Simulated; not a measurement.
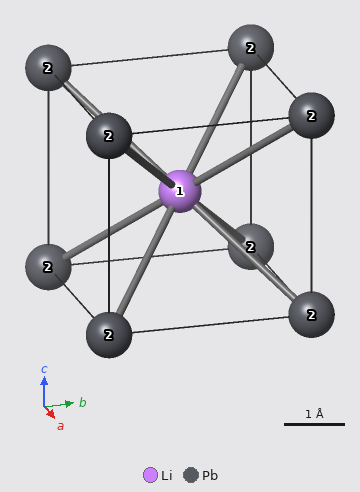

Figure 1. The starting structure (ball-and-stick view of the cell of the calculation, seen at an oblique angle; atoms are numbered from 1 in the order of the input).

**LiPb: geometry relaxation**

System: LiPb (Pm-3m, 2 atoms in the cell).
Method: DFT, PBE, all-electron LAPW, scalar-relativistic, no spin polarisation.

It belongs to a series of runs on one base structure; here: cell and atoms relaxed, LAPW. Figures and captions count atoms from 1; the log counts them from 0 in places.

### Output
```
The last accepted step is kept in [file] (removed where the run ends without a failure and the disk answers)
LAPW: plane waves up to 6.694 Å⁻¹, error target 5.0e-4 eV per atom; small_component_spin mean_spin; Li in spheres of 1.270 Å, 3 of its electrons in bands, Dirac shells []; Pb in spheres of 1.735 Å, 36 of its electrons in bands, Dirac shells [] (how accurate: hamiltonian.pseudopotentials.lapw.basis_error, Limitations)
Engine: dft, aarch64-unknown-linux-gnu
Pseudopotentials: kind: all_electron
Pseudopotential: Li, LAPW, valence charge 3, lapw/all_electron/scalar/gaussian/Li, Koelling and Harmon's equation, gaussian nucleus
Pseudopotential: Pb, LAPW, valence charge 36, lapw/all_electron/scalar/gaussian/Pb, Koelling and Harmon's equation, gaussian nucleus
Functional definition: PBE
  parameter kappa = 0.804
  parameter beta = 0.06672455060314922
  exchange = pbe_x(kappa = kappa, mu = beta*pi^2/3)
  correlation = pbe_c(beta = beta)
Crystal: 2 atoms, lattice volume = 45.743 Å³
Basis set: ecut = 170.73187492858696 eV, 251 PW (Γ), exchange–correlation at level 2
Bands: 24, of which v1, the nominal top of the filled ones, is band 20 counted from 1 (19 counted from 0)
Symmetry: 48 space group operations
Space group: Pm-3m (ITA 221), of the structure as read, at distance tolerance 3.6e-5 Å
k-points: 84 of 1728
Non-local potential: Li, projectors of the file, none
Non-local potential: Pb, projectors of the file, none
Initial density: superposition of atomic densities (chi_scale 0.1, normalization cell, long waves kept (reshape's long-wave potential 0.00 eV rms))
Initial wavefunctions: plane waves of lowest kinetic energy (no species holds an atomic orbital)
Functional: x = pbe(κ = 0.804, μ = 0.2195149727645171), c = pbe(β = 0.06672455060314922)
iter 1 solved again at ethr=1.28e-5 eV; its pass at ethr=1.00e-1 eV (dr2=5.00e-3 eV) is discarded
SCF iter   1: F=—  HF=-568271.874113 eV  |F-HF|=—  |Δ(HF+E_count)|=         —  Δρ=3.69e-3  dr2=5.00e-3  ethr=1.28e-5  ⟨swp⟩=3.7  Hψ=13703  notcnv=0
preconditioner: auto → Kerker (q_TF=auto, 2.657 Å⁻¹)  [metal: Δε(μ)=0.029 eV  Ē_g=17.253 eV  σ=0.050 eV  W_gap=0.14  n_scr=18 (ndim 8)  ℏωp=21.3 eV  f_vac=0.000  D(μ)=0.90/eV (n_scr^D=6)]
SCF iter   2: F=—  HF=-568271.832387 eV  |F-HF|=—  |Δ(HF+E_count)|=   4.17e-2  Δρ=1.96e-3  dr2=1.82e-3  ethr=1.28e-5  ⟨swp⟩=3.0  Hψ=6327  notcnv=0
SCF iter   3: F=—  HF=-568271.830466 eV  |F-HF|=—  |Δ(HF+E_count)|=         —  Δρ=1.40e-3  dr2=1.10e-3  ethr=4.67e-6  ⟨swp⟩=2.0  Hψ=5853  notcnv=0
the basis was enlarged: its passes take 35.9 KiB over the memory plan, 1 of 1 planned eigensolver slots
SCF iter   4: F=—  HF=-568271.830429 eV  |F-HF|=—  |Δ(HF+E_count)|=   3.70e-5  Δρ=8.18e-4  dr2=4.85e-4  ethr=2.82e-6  ⟨swp⟩=2.0  Hψ=5853  notcnv=0
SCF iter   5: F=—  HF=-568271.830449 eV  |F-HF|=—  |Δ(HF+E_count)|=   2.05e-5  Δρ=3.42e-4  dr2=1.02e-4  ethr=1.24e-6  ⟨swp⟩=2.0  Hψ=5853  notcnv=0
iter 6 solved again at ethr=8.15e-9 eV; its pass at ethr=2.62e-7 eV (dr2=3.18e-6 eV) is discarded
SCF iter   6: F=—  HF=-568271.830436 eV  |F-HF|=—  |Δ(HF+E_count)|=   1.34e-5  Δρ=6.36e-5  dr2=3.18e-6  ethr=8.15e-9  ⟨swp⟩=2.0  Hψ=9942  notcnv=0
SCF iter   7: F=—  HF=-568271.830436 eV  |F-HF|=—  |Δ(HF+E_count)|=   7.08e-8  Δρ=2.76e-5  dr2=6.65e-7  ethr=8.15e-9  ⟨swp⟩=2.0  Hψ=5853  notcnv=0
SCF iter   8: F=-568271.830436 eV  HF=-568271.830436 eV  |F-HF|=1.33e-8  |Δ(HF+E_count)|=   7.22e-8  Δρ=7.12e-6  dr2=4.51e-8  ethr=1.70e-9  ⟨swp⟩=2.1  Hψ=5869  notcnv=0
SCF 1 converged in 8 iterations: F = -568271.830436 eV  dr2 = 4.51e-8
relax step   1: F+E_penalty+E_count = -568271.83043598 eV  Δ(F+E_penalty+E_count) = +0.000e0 eV  max|allowed force component| = 1.643e-31 eV/Å  Δτ_max = 0.0000 Å  P = -0.026 GPa  Ω = 45.743 Å³  (8 SCF iters, accepted)
Initial density: handed on by an earlier stage of this run
Initial wavefunctions: those handed on with the density
iter 1 solved again at ethr=1.42e-10 eV; its pass at ethr=1.00e-1 eV (dr2=5.55e-8 eV) is discarded
SCF iter   1: F=—  HF=-568271.830436 eV  |F-HF|=—  |Δ(HF+E_count)|=         —  Δρ=3.74e-6  dr2=1.40e-8  ethr=1.42e-10  ⟨swp⟩=6.6  Hψ=12303  notcnv=0  reapply=2
preconditioner: auto → Kerker (q_TF=auto, 2.657 Å⁻¹)  [metal: Δε(μ)=0.036 eV  Ē_g=17.636 eV  σ=0.050 eV  W_gap=0.17  n_scr=18 (ndim 8)  ℏωp=21.3 eV  f_vac=0.000  D(μ)=0.88/eV (n_scr^D=6)]
SCF iter   2: F=-568271.830436 eV  HF=-568271.830436 eV  |F-HF|=1.51e-9  |Δ(HF+E_count)|=   7.10e-9  Δρ=2.66e-6  dr2=7.50e-9  ethr=3.58e-11  ⟨swp⟩=2.0  Hψ=5853  notcnv=0
SCF 2 converged in 2 iterations: F = -568271.830436 eV  dr2 = 7.50e-9
relax step   2: F+E_penalty+E_count = -568271.83043599 eV  Δ(F+E_penalty+E_count) = -6.403e-9 eV  max|allowed force component| = 2.876e-31 eV/Å  Δτ_max = 0.0000 Å  P = -0.026 GPa  Ω = 45.743 Å³  stress off target by 2.58e-2 GPa  SCF on the basis re-selected at this cell (its energy is not comparable with the rows above)  (2 SCF iters)
```

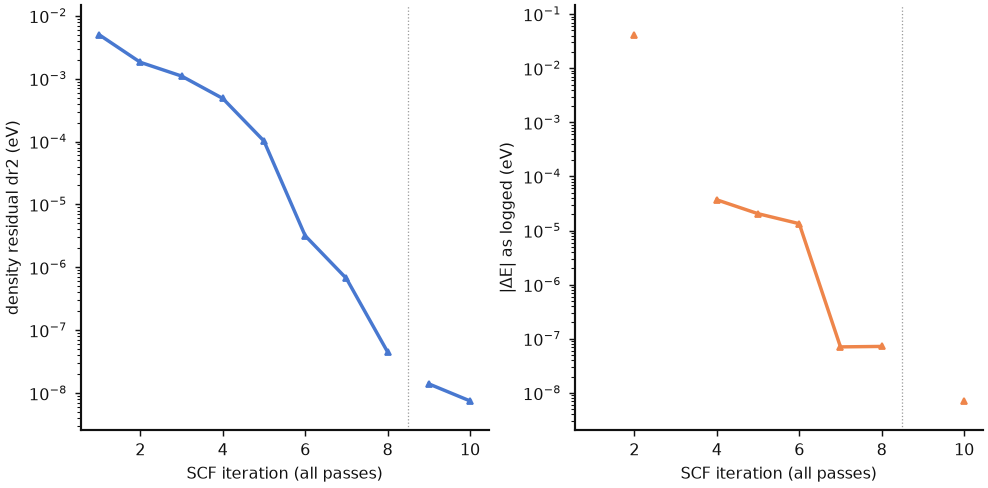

Figure 2. Convergence of the self-consistent field: density residual dr2 and size of the energy change against the SCF iteration. The dotted lines part the SCF passes of the relaxation: geometry steps, rejected trials and re-solves on a re-selected basis. The passes take 8 and 2 iterations.

```
basis re-selected at this cell: Δ(F+E_penalty+E_count) = -6.403e-9 eV, ΔP = -0.000 GPa vs the last step (what re-selecting the basis moved, after the strain that the cell walked since its last selection, with what the two solves' SCF thresholds leave and, on support functions, any second-order correction that the steps lacked; it is no measure of the basis error at this ecutwfc). This SCF's stress stands 2.58e-2 GPa from its target on what of the cell is left free (relax.cell.stress_tol is 5.00e-2 GPa) and its largest allowed force component is 2.88e-31 eV/Å (relax.f_tol is 5.00e-3 eV/Å): within both
SCF converged after 2 iterations
Free energy (F): -568271.830436 eV
Harris-Foulkes:  -568271.830436 eV  (|F-HF|=1.51e-9)
Internal energy: -568271.823256 eV  (E = F + TS)
E sigma→0 (E₀):  -568271.826846 eV
Entropy (-TS):   -0.007180 eV (-3.590 meV/atom)
Fermi energy:    10.967106 eV
--- Per-component energies (eV) ---
  E_band       = -2419.609537
  E_kinetic    = 655173.446353
  E_xc         = -10631.909253
  E_electrostatic = -1212813.360356  (all electrons and nuclei)
  E_smearing   = -0.007180  (= −TS)
  E_closure    = 0.000000  (closes the sum)
  E_atoms      = -568265.827981  (free atoms, spherical and without spin; not in F)
  Σ components = -568271.830436   (vs F -568271.830436, Δ=0.00e0)
  Basis errors (estimates in eV, not in F): energy 9.0e-5 per atom: plane waves 6.8e-5 (3.5e-5 summed), levels above the bands 3.2e-55, relativity 3.4e-9, radial functions 2.2e-5, core shells 1.4e-9; eigenvalues (radial functions only) 1.4e-6; not estimated: angular momenta, meshes, grids; target (lapw.basis_error) 5.0e-4; muffin-tin radii Li 1.270 Å, Pb 1.735 Å
--- Forces (eV/Å), atoms counted from 1 ---
  atom   1  Li     0.00000000     0.00000000     0.00000000
  atom   2  Pb     0.00000000     0.00000000     0.00000000
  max |Σ_I F_I| component: 8.05e-31 eV/Å
--- Stress (GPa, compression-positive) ---
       -0.025809      -0.000000       0.000000
       -0.000000      -0.025809       0.000000
        0.000000       0.000000      -0.025809
  P = ⅓ Tr σ = -0.0258 GPa (-0.258 kbar)
--- Band table (eV; the first three rows and the last of 84) ---
  k-point 0: bands = ["-128.4448", "-117.4825", "-117.4810", "-117.4810", "-117.4810", "-117.4799", "-117.4799", "-117.4799", "-70.2734", "-70.2734", "-70.2734", "-35.7717", "-5.9118", "-5.9118", "-5.6922", "-5.6922", "-5.6922", "0.6179", "13.1804", "13.1804", "13.1804", "16.0792", "17.2950", "17.2950"]
  k-point 1: bands = ["-128.4448", "-117.4825", "-117.4810", "-117.4810", "-117.4810", "-117.4799", "-117.4799", "-117.4799", "-70.2735", "-70.2734", "-70.2734", "-35.7716", "-5.9110", "-5.8984", "-5.6969", "-5.6969", "-5.6918", "0.6845", "12.3811", "13.2726", "13.2726", "16.2825", "17.3546", "18.0364"]
  k-point 2: bands = ["-128.4448", "-117.4825", "-117.4810", "-117.4810", "-117.4810", "-117.4799", "-117.4799", "-117.4799", "-70.2737", "-70.2734", "-70.2734", "-35.7714", "-5.9086", "-5.8620", "-5.7097", "-5.7097", "-5.6907", "0.8803", "10.9424", "13.5441", "13.5441", "16.4132", "17.5335", "19.7607"]
  k-point 83: bands = ["-128.4448", "-117.4825", "-117.4810", "-117.4810", "-117.4810", "-117.4799", "-117.4799", "-117.4799", "-70.2744", "-70.2744", "-70.2744", "-35.7687", "-5.8432", "-5.8432", "-5.8432", "-5.5749", "-5.5749", "5.1188", "10.3976", "10.3976", "10.3976", "13.4344", "13.4344", "13.4344"]
--- Relaxed structure (1 steps of the walk, 1 accepted, 1 SCFs on fresh bases) ---
  F+E_penalty+E_count = -568271.83043599 eV   max|allowed force component| = 2.876e-31 eV/Å   (the final SCF, on the basis selected at the relaxed cell)
  cell:  # Å, volume = 45.7426 Å³
    - [3.5763517252, 0.0, 0.0]
    - [0.0, 3.5763517252, 0.0]
    - [0.0, 0.0, 3.5763517252]
  atoms:
    - { symbol: Li, position: [0.5000000000000001, 0.5000000000000001, 0.5000000000000001] }
    - { symbol: Pb, position: [0.0, 0.0, 0.0] }
```

### Trajectory as extended XYZ (Å, eV, eV/Å), 2 frames, from step=1 to step=2
```
2
Lattice="3.5764 0.0000 0.0000 0.0000 3.5764 0.0000 0.0000 0.0000 3.5764" Properties=species:S:1:pos:R:3:forces:R:3 step=1 energy=-568271.83044 pressure_GPa=-0.03
Li    1.7882    1.7882    1.7882    0.0000   0.0000   0.0000
Pb    0.0000    0.0000    0.0000    0.0000   0.0000   0.0000
2
Lattice="3.5764 0.0000 0.0000 0.0000 3.5764 0.0000 0.0000 0.0000 3.5764" Properties=species:S:1:pos:R:3:forces:R:3 step=2 energy=-568271.83044 pressure_GPa=-0.03
Li    1.7882    1.7882    1.7882    0.0000   0.0000   0.0000
Pb    0.0000    0.0000    0.0000    0.0000   0.0000   0.0000
```

This output came from the following input.

### The input
```yaml
crystal:
  lattice:
    - [3.5763517252, 0.0, 0.0]
    - [0.0, 3.5763517252, 0.0]
    - [0.0, 0.0, 3.5763517252]
  atoms:
    - { symbol: Li, position: [0.5, 0.5, 0.5] }
    - { symbol: Pb, position: [0.0, 0.0, 0.0] }
kpoints:
  mp_grid: { grid: [12, 12, 12] }
scf:
  occupations: { method: fermi_dirac, width: 0.05 }
hamiltonian:
  xc: pbe
  pseudopotentials: { kind: all_electron, lapw: { basis_error: 0.0005 } }
output:
  forces: true
  stress: true
  eigenvalues: true
relax:
  f_tol: 0.005
  max_steps: 12
  cell: {}
```

Command:
```bash
dft run input.yaml --threads 1 --pin off --max-ram 2048MiB --backend cpu --events-out ev --progress --plain --runs-dir out
```

### Results in brief

```tsv
quantity	value
outcome	converged
space group (tolerance 0.01 Å)	Pm-3m (221)
electrons in bands (core shells apart)	39
free energy	−568271.8304 eV
Fermi energy	10.967 eV
pressure	−0.03 GPa
final volume	45.74 Å³
largest force (length of the vector) at the end	under 0.001 eV/Å
final cell	a = 3.576 Å, b = 3.576 Å, c = 3.576 Å, α = 90.00°, β = 90.00°, γ = 90.00°
hardware	1 thread of Arm Neoverse V2, 24 GiB of memory available, shared host
wall time	16 s
peak memory	0.36 GiB
```

### Remarks

Spin–orbit coupling is left out, which matters for Pb.
